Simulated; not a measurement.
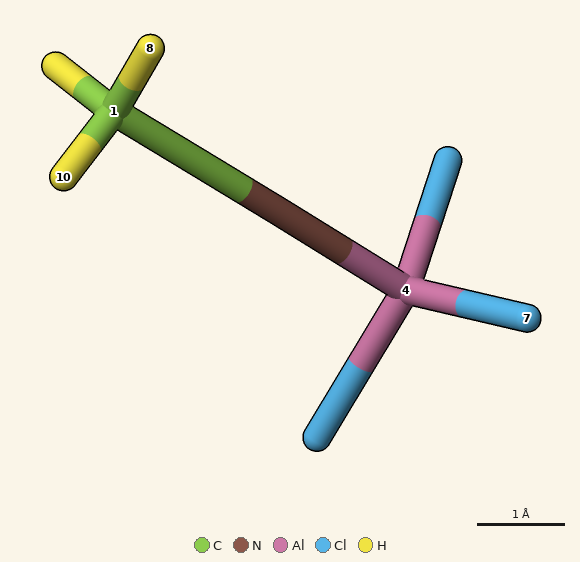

C2H3AlCl3N, before the relaxation. Style: stick. Shown from a free direction.

The start comes from PBE-D4/def2-SVP.

Method: RKS PBE0-D4/def2-TZVP.

Input
```yaml
crystal:
  periodic: [false, false, false]
  atoms:
    - {symbol: C, position_ang: [0.171955, -1.389829, 1.769463]}
    - {symbol: C, position_ang: [0.072021, -0.502912, 0.631225]}
    - {symbol: N, position_ang: [-0.009657, 0.211344, -0.284029]}
    - {symbol: Al, position_ang: [-0.162591, 1.440258, -1.846316]}
    - {symbol: Cl, position_ang: [1.886441, 1.696928, -2.353651]}
    - {symbol: Cl, position_ang: [-1.136769, 3.100661, -0.942380]}
    - {symbol: Cl, position_ang: [-1.331305, 0.253085, -3.168098]}
    - {symbol: H, position_ang: [0.355369, -2.426847, 1.424040]}
    - {symbol: H, position_ang: [1.009180, -1.071364, 2.422200]}
    - {symbol: H, position_ang: [-0.771446, -1.362624, 2.350647]}
basis:
  gaussian: {orbitals: def2-TZVP}
hamiltonian: {xc: pbe0, dispersion: d4}
relax: {f_tol: 0.005, max_steps: 150}
```

Command:
```bash
dft run in.yaml --threads 4 --pin off --events-out ev --progress --plain --max-ram 11315MiB
```

Question: Where does the relaxation end?

Answer: Over 23 accepted moves (24 points after the start) the energy falls by 5.86 kJ/mol. The largest force component goes from 2 to 0.00064 eV/Å. The line search rejected the trial step at point 20 of the run, counted from 0. The forces were under the threshold at step 4 (counted from 0), but the run went on from there. H9 moves most after the best rigid fit: 0.34 Å. By element the largest moves are H 0.34 Å, Cl 0.17 Å, Al 0.04 Å, N 0.02 Å, C 0.01 Å. Near-neighbour distances that change, for instance: N3–Al4 1.994 → 1.971 Å, C2–N3 1.164 → 1.142 Å, Al4–Cl5 2.126 → 2.107 Å, C1–H10 1.108 → 1.091 Å.

History of the run:

| step | E − E(0), kJ/mol | largest force component, eV/Å | note |
| --- | --- | --- | --- |
| 0 | 0.00 | 1.9858 |  |
| 1 | -5.54 | 0.2515 |  |
| 2 | -5.76 | 0.0512 |  |
| 3 | -5.78 | 0.0172 |  |
| 4 | -5.78 | 0.0044 |  |
| 5 | -5.78 | 0.0091 |  |
| 6 | -5.78 | 0.0053 |  |
| 7 | -5.78 | 0.0025 |  |
| 8 | -5.79 | 0.0138 |  |
| 9 | -5.79 | 0.0132 |  |
| 10 | -5.79 | 0.0225 |  |
| 11 | -5.80 | 0.0290 |  |
| 12 | -5.80 | 0.0329 |  |
| 13 | -5.81 | 0.0351 |  |
| 14 | -5.81 | 0.0344 |  |
| 15 | -5.82 | 0.0438 |  |
| 16 | -5.82 | 0.0414 |  |
| 17 | -5.83 | 0.0267 |  |
| 18 | -5.84 | 0.0071 |  |
| 19 | -5.84 | 0.0117 |  |
| 20 | -5.84 | 0.0574 | rejected |
| 21 | -5.85 | 0.0042 |  |
| 22 | -5.85 | 0.0322 |  |
| 23 | -5.86 | 0.0146 |  |
| 24 | -5.86 | 0.0006 |  |

The structure at the end:

```xyz
10

C     0.1729   -1.3813    1.7572
C     0.0664   -0.4962    0.6278
N    -0.0180    0.2060   -0.2684
Al   -0.1618    1.4179   -1.8165
Cl    1.8683    1.8079   -2.2261
Cl   -1.2691    3.0112   -0.9940
Cl   -1.1748    0.1979   -3.2046
H     0.0201   -2.4105    1.4281
H     1.1646   -1.2848    2.2023
H    -0.5853   -1.1193    2.4972
```

The end point in the same view:

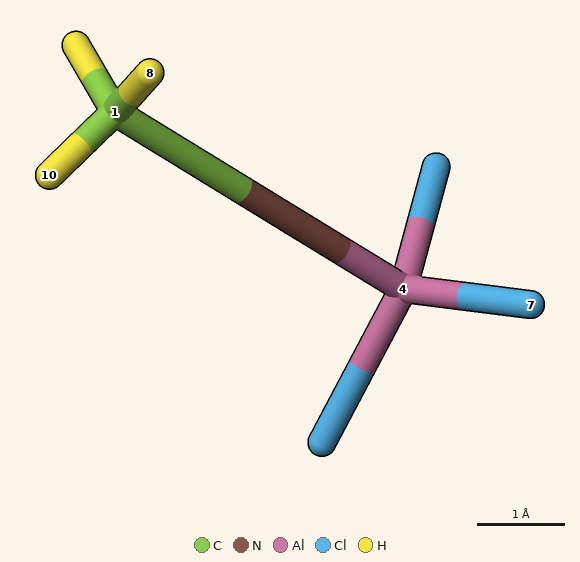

The PBE0-D4/def2-TZVP relaxation behind this (10 atoms in its input) needed 3.1 min on 4 threads of Arm Neoverse V2. The host was shared with other jobs. The program was a development build.
